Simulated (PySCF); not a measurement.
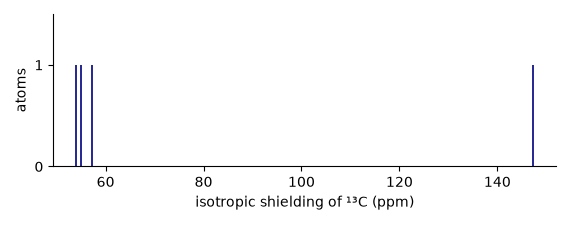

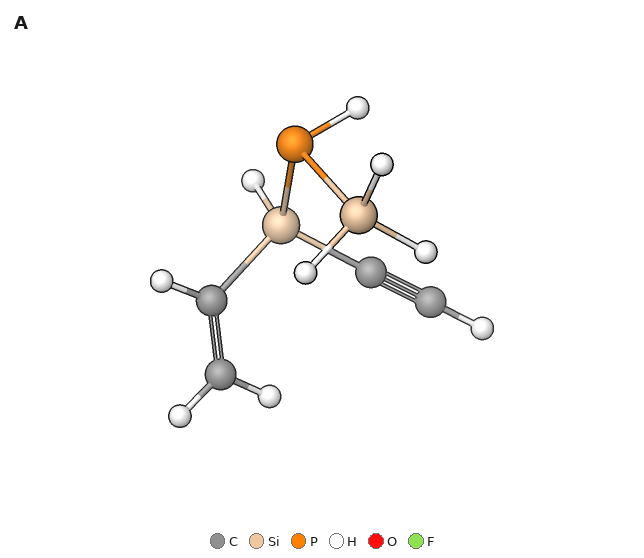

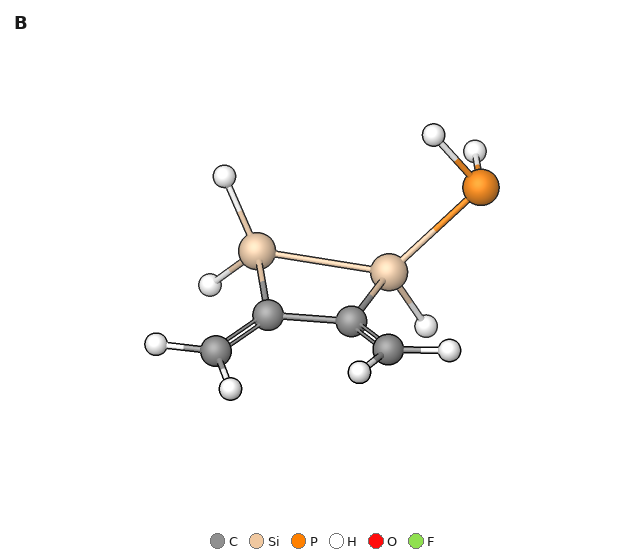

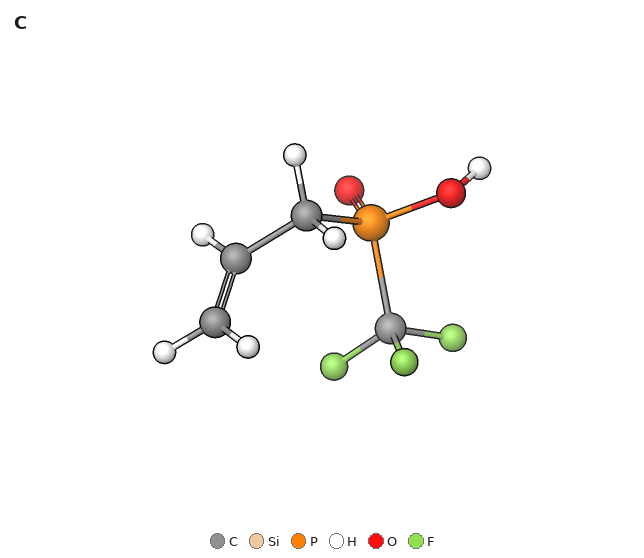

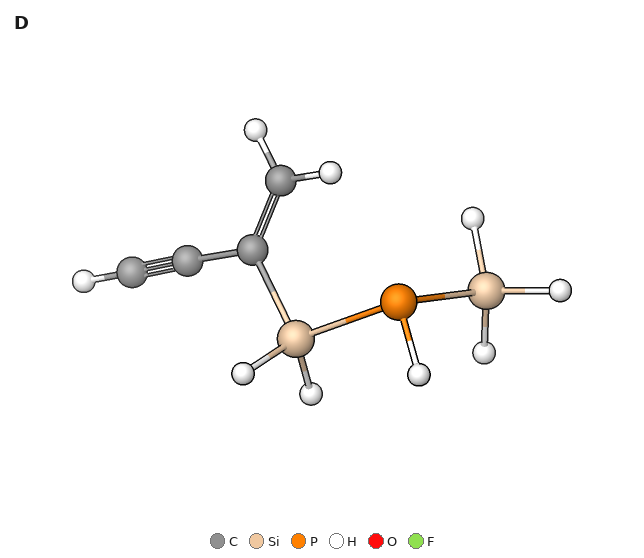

The sticks are computed shieldings of one of the molecules, for one fixed geometry (GFN2-xTB) with near-equal lines merged to their mean. Low shielding means a high chemical shift. Method: GIAO PBE0/pcSseg-1 NMR shielding, non-relativistic, gas phase (PySCF 2.14.0).

Match the spectrum to a structure.

Answer. C, `C=CC[P@@](=O)(O)C(F)(F)F`. Its 4 C atoms give lines at 54.0, 55.0, 57.2, 147.3 ppm.

The geometry is semi-empirical. Around P, Si such bond lengths and angles can be off by a tenth of an ångström or more and by several degrees, and values that hang on the shape move with them.

Time and hardware: 4 timed runs behind this (PBE0/pcSseg-1 NMR shielding; inputs of 16 atoms) needed 33 to 44 s of wall time each, on one thread of Arm Neoverse V1. The hosts were shared with other jobs.
